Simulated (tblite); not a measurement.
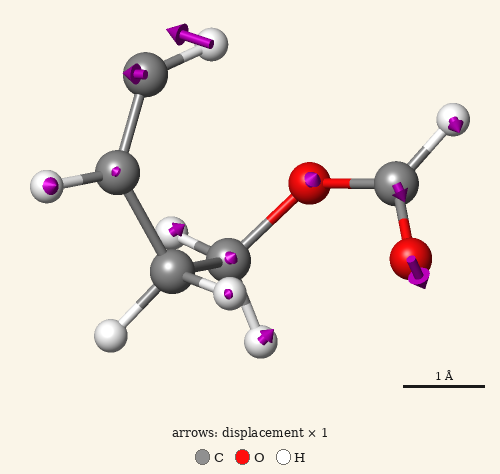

This is a relaxation of C5H7O2 (multiplicity 2). The starting structure is drawn; purple arrows show the displacements, at their true length. The two geometries are superimposed by the best rigid fit.

Style: ball-and-stick. Shown at a tilt.

Computed with GFN2-xTB geometry optimisation, gas phase (tblite). 

### What did the optimiser do to the structure, and how much energy did it gain?

The energy falls by 0.571 eV in 76 geometry steps. The atom that moves furthest after the best rigid fit is an H atom (0.69 Å). Largest moves by element: H 0.69 Å, O 0.56 Å, C 0.34 Å. Some distances before and after: C–O 1.257 → 1.196 Å, C–O 1.361 → 1.319 Å, C–C 1.490 → 1.526 Å, C–H 1.071 → 1.103 Å. Bond angles that change, for instance: C–C–H 129.3° → 140.8°, O–C–H 119.5° → 108.7°, C–O–C 127.4° → 116.9°. Cost: 0.29 s on 1 thread of Arm Neoverse V2, with other jobs on the host.
